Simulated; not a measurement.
# SnSe2/SnSe2 (1T multilayer): the gap up the ladder of methods, part 2 of 2

Aim: the gap of SnSe2/SnSe2 (1T multilayer) at several levels of theory on one structure, with the time that each takes.

Density functionals, hybrids and G0W0, plane waves, PAW. Known limits of the many-body steps: finite bands, screening cutoff and k mesh; no spin-orbit coupling in G0W0; screening cutoff under 40 eV in some runs.

So far. Step 4 (HSE06 on the 6×6×1 mesh): Over mesh and listed points the gap is 1.290 eV, from k = (0.150, 0.000, 0.000) to k = (0.500, 0.000, 0.000). The least direct gap found is 1.590 eV, at k = (0.500, 0.000, 0.000). On the 6×6×1 mesh alone the same run gives 1.293 eV, so that mesh misses an edge of HSE06: 1.293 − 1.290 = +0.003 eV. HSE06 against PBE: 1.290 − 0.664 = +0.626 eV, with the same mesh, files and cutoff, and both edges at the same k points.

In doubt: masses and optical values from hybrid runs of this build are listed as unsure (step 6), which bears on the screening that GW takes from such a start.

## (6) G0W0@HSE06, 6×6×1 mesh, 327 empty bands, screening to 42 eV, PAW set soft_1 files

This step: G0W0 on HSE06, plane waves, PAW; PAW set soft_1.

Input file input.yaml:

```yaml
crystal:
  lattice:
    - [3.8393244952, 0.0, 0.0]
    - [-1.9196622476, 3.3249525462, 0.0]
    - [0.0, 0.0, 41.5]
  atoms:
    - { symbol: Sn, position: [0.0, 0.0, 0.4280748414] }
    - { symbol: Se, position: [0.3333333333, 0.6666666667, 0.4664791567] }
    - { symbol: Se, position: [0.6666666667, 0.3333333333, 0.3896829254] }
    - { symbol: Sn, position: [0.0, 0.0, 0.5719251586] }
    - { symbol: Se, position: [0.3333333333, 0.6666666667, 0.6103170746] }
    - { symbol: Se, position: [0.6666666667, 0.3333333333, 0.5335208433] }
  periodic: [true, true, false]
kpoints:
  mp_grid: { grid: [6, 6, 1] }
hamiltonian:
  xc: hse06
  pseudopotentials: { kind: paw, paw: { folder: soft_1 } }
scf:
  occupations: { method: fixed }
gw:
  n_empty_bands: 327
  ecut_chi: 42
  qp_bands: [v2, c2]
  qp_kpoints: band_edges
  screening: { model: contour_deformation }
```

Started as:

```console
$ dft run input.yaml --threads 3 --pin off --max-ram 92160MiB --backend cuda --events-out ev --progress --plain --runs-dir out --devices 1 --max-vram 13GiB
```

Numbers of over 12 decimals in the logs are rounded to 6 here.

Log:

```text
GPUs: using 1 of 1 available (devices: 1).
[...]
GPU FFT provider: cuFFT
GPU libraries: cuBLAS 13.8.2, cuFFT 12.4.0, cuSOLVER 12.3.4
Crystal: 6 atoms, lattice volume = 529.771 Å³
Basis set: ecut = 420 eV, 10339 PW (Γ)
Bands: 56, of which v1, the nominal top of the filled ones, is band 46 counted from 1 (45 counted from 0)
Symmetry: 12 space group operations
[...]
k-points: 7 of 36
[...]
1    47     -3.7503   -11.3705    -2.7589   -14.8360  0.7763    -3.0318    -3.0438  root
     1    48     -3.4140   -11.6698    -2.8590   -15.2628  0.7699    -2.6656    -2.6801  root
[...]
6    45     -7.0714   -17.0827     1.9648   -15.2841  0.7529    -6.9058    -6.9051  root
     6    46     -7.0714   -17.0827     1.9648   -15.2841  0.7529    -6.9058    -6.9051  root
     6    47     -4.4573   -10.5079    -2.6365   -13.7781  0.7795    -3.8160    -3.8236  root
     6    48     -3.6192   -11.1592    -2.9394   -14.8047  0.7629    -2.8974    -2.9132  root
[key lines of the parts left out:]
Free energy (F): -33941.105770 eV
Fermi energy:    -6.477675 eV
```

Elapsed: 90 s, on 1 × NVIDIA H100 80GB HBM3 (shared by 6 runs) with 3 threads of AMD EPYC 7R13 (Zen 3), shared host; peak memory 2.6 GiB.

Numbers from this step:

| Item | Value |
| --- | --- |
| bands summed | 373 |
| plane waves in the screening matrix | 307 |
| G0W0 gap over the corrected points | 1.691 eV |
| k of the valence top | 0, 0.1667, 0 |
| k of the conduction bottom | 0, -0.5, 0 |
| starting gap on the mesh | 1.293 eV |
| Z at the valence top | 0.7628 |
| Z at the conduction bottom | 0.7852 |
| least direct G0W0 gap over the corrected points | 2.014 eV |

Over 6 of 7 irreducible mesh points the G0W0 gap is 1.691 eV, from k = (0.000, 0.167, 0.000) to k = (0.000, -0.500, 0.000). The HSE06 gap of this run on the mesh is 1.293 eV. The two states that bound the G0W0 gap lie that far apart at the start, so the correction of the gap is 1.691 − 1.293 = +0.398 eV. G0W0@HSE06 against G0W0@PBE with 750 bands: 1.691 − 1.318 = +0.373 eV. The runs also differ in empty bands (704 and 327) and screening cutoff (eV) (70.0 and 42), so how much of this comes from the start alone is not known.

## (7) Gap and time by level

Each gap is the least one over the points named; times are wall times on shared hosts, not benchmarks. A G0W0 time includes the run's own self-consistent start. Runs with listed points see these and the mesh alone, so an edge that moves elsewhere is missed. Rows marked * are further runs, not shown as steps, whose inputs differ from the G0W0 step on the same start in the columns given; solver thresholds can differ too. Symmetry makes (0.500, 0.000, 0.000) and (0.000, -0.500, 0.000) one point.

| level | mesh | files, cutoff | bands summed, screening | points | gap (eV) | valence top | conduction bottom | least direct gap (eV) | time |
| --- | --- | --- | --- | --- | --- | --- | --- | --- | --- |
| PBE | 6×6×1 | soft_1 PAW, 420 eV | - | mesh and path | 0.664 | (0.150, 0.000, 0.000) | (0.500, 0.000, 0.000) | 0.935 | 12 s |
| PBE+SOC | 6×6×1 | soft_1 PAW, 420 eV | - | mesh and listed points | 0.647 | (0.150, 0.000, 0.000) | (0.500, 0.000, 0.000) | 0.942 | 10 s |
| HSE06 | 6×6×1 | soft_1 PAW, 420 eV | - | mesh and listed points | 1.290 | (0.150, 0.000, 0.000) | (0.500, 0.000, 0.000) | 1.590 | 47 s |
| G0W0@PBE* | 6×6×1 | soft_1 PAW, 420 eV | 327, 38 eV | all 7 irreducible mesh points | 1.292 | (0.000, 0.167, 0.000) | (0.000, -0.500, 0.000) | 1.602 | 25 s |
| G0W0@PBE | 6×6×1 | soft_1 PAW, 420 eV | 750, 70 eV | all 7 irreducible mesh points | 1.318 | (0.000, 0.167, 0.000) | (0.000, -0.500, 0.000) | 1.609 | 59 s |
| G0W0@HSE06 | 6×6×1 | soft_1 PAW, 420 eV | 373, 42 eV | 6 of 7 irreducible mesh points | 1.691 | (0.000, 0.167, 0.000) | (0.000, -0.500, 0.000) | 2.014 | 90 s |

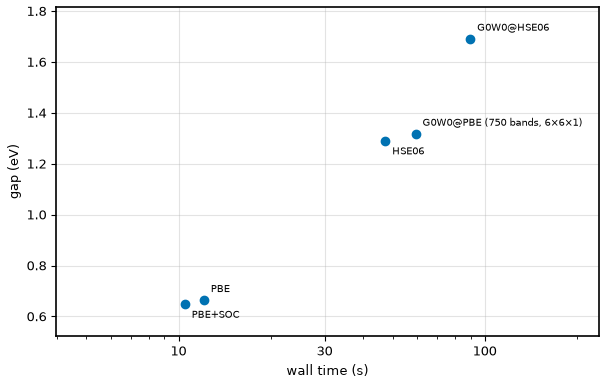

Gap against wall time for the runs shown as steps.

## (8) Summary of results

```
PBE, over mesh and path                                         : 0.664 eV
PBE+SOC, over mesh and listed points                            : 0.647 eV
HSE06, over mesh and listed points                              : 1.290 eV
G0W0@PBE (750 bands, 6×6×1), over all 7 irreducible mesh points : 1.318 eV
G0W0@HSE06, over 6 of 7 irreducible mesh points                 : 1.691 eV
known limits                                                    : finite bands, screening cutoff and k mesh; no spin-orbit coupling in G0W0; screening cutoff under 40 eV in some runs
```

The rows run from 0.647 eV (PBE+SOC) to 1.691 eV (G0W0@HSE06). They differ in bands and screening cutoff of G0W0 and the points over which the gap was sought as well as in level, so only pairs that share these are like for like. PBE+SOC against PBE: 0.647 − 0.664 = −0.017 eV, with the same mesh, set of files (read in its fully relativistic form for the spin-orbit run) and cutoff, and both edges at the same k points. The spin-orbit run sees mesh and listed points alone, so its gap is an upper bound: the coupling can move an edge off these points, and the change over the zone, its sign included where it is small, is not known. HSE06 against PBE: 1.290 − 0.664 = +0.626 eV, with the same mesh, files and cutoff, and both edges at the same k points. G0W0@PBE (750 bands, 6×6×1) moves the gap of its own start on the mesh by 1.318 − 0.667 = +0.651 eV, between the same two levels. Over mesh and path, PBE puts the valence top at k = (0.150, 0.000, 0.000), where no G0W0 correction was computed. The G0W0 gap over the whole zone is therefore not known from this run; at its settings it can only be equal to or under the 1.318 eV found, and no correction is carried over from another point. For the start itself the gap is 0.664 eV over mesh and path and 0.667 eV on the mesh of the G0W0 run. G0W0@HSE06 moves the gap of its own start on the mesh by 1.691 − 1.293 = +0.398 eV, between the same two levels. Over mesh and listed points, HSE06 puts the valence top at k = (0.150, 0.000, 0.000), where no G0W0 correction was computed. The G0W0 gap over the whole zone is therefore not known from this run; at its settings it can only be equal to or under the 1.691 eV found, and no correction is carried over from another point. For the start itself the gap is 1.290 eV over mesh and listed points and 1.293 eV on the mesh of the G0W0 run. What spin-orbit coupling does to the G0W0 levels was not computed, so no sum with the G0W0 gap is formed. For G0W0@PBE: from 327 bands and 38 eV to 750 bands and 70 eV the gap moves by 1.318 − 1.292 = +0.026 eV; bands and screening cutoff rise together, so their parts are not told apart. Two runs can't test a law of convergence, so the limit is not known. The other G0W0 rows are shown at one basis each (373 bands), so their distance from the limit is not known here. The G0W0 runs are scalar-relativistic. No pair of G0W0 runs that differ in the mesh alone is shown (6×6×1 is a supercell whose nearest images lie 23 Å apart), so the error from the mesh is not known here. G0W0 is shown with one set of atomic data (soft_1 PAW), so the error from the files is not known here. A screening cutoff under 40 eV is crude: G0W0@PBE with 327 bands at 38 eV.

[Paths, hosts, dates, memory and timing lines, banners, echoed tables and standing remarks are left out of the program output.]

[Logs are printed without paths, hosts, clocks, repeated set-up lines and the standing remarks that a program may print on its own settings, such as how far it seeks lower states.]

[Runs of the session that timed out or met a known fault of the program may be left out.]

[Cells called generated may have been cut or substituted from an entry of the Crystallography Open Database or the Materials Project.]

[Hosts, paths, dates, database ids (printed as entryN), source tags and the programs' standing remarks are cut or masked in the printed files.]
